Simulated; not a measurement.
```sh
dft run in.yaml --threads 2 --pin off --events-out ev --progress --plain --max-ram 4352MiB
```

```yaml
crystal:
  periodic: [false, false, false]
  atoms:
    - {symbol: B, position_ang: [-0.958321, -0.402334, -0.293073]}
    - {symbol: C, position_ang: [0.333546, 0.151126, -0.381687]}
    - {symbol: F, position_ang: [1.387505, -0.686390, 0.363756]}
    - {symbol: H, position_ang: [-2.039096, -0.852791, -0.249369]}
    - {symbol: H, position_ang: [0.823793, 1.052115, -0.713237]}
    - {symbol: H, position_ang: [1.985048, -1.116699, -0.237599]}
basis:
  gaussian: {orbitals: def2-TZVPP}
total_charge: 1
hamiltonian: {xc: {name: wB97M-V}}
```

What structure does this define?

It has 6 atoms: 1 carbon, 3 hydrogen, 1 boron and 1 fluorine (CH₃BF⁺). This geometry has C1 symmetry. Coordination: 1 B linear; 1 C trigonal planar; 1 F bent.

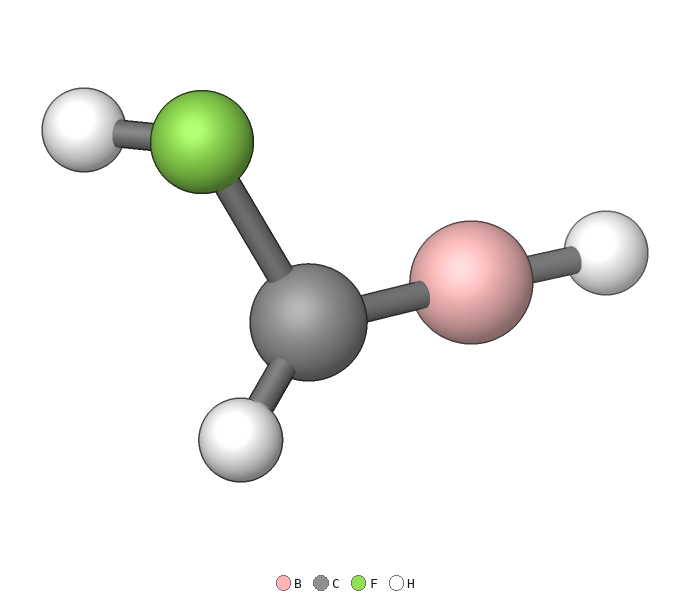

Timing: the wB97M-V/def2-TZVPP run behind this (6 atoms in its input) took 6.5 s of wall time on 2 threads of Arm Neoverse N1. The host was shared with other jobs. The program was a development build.
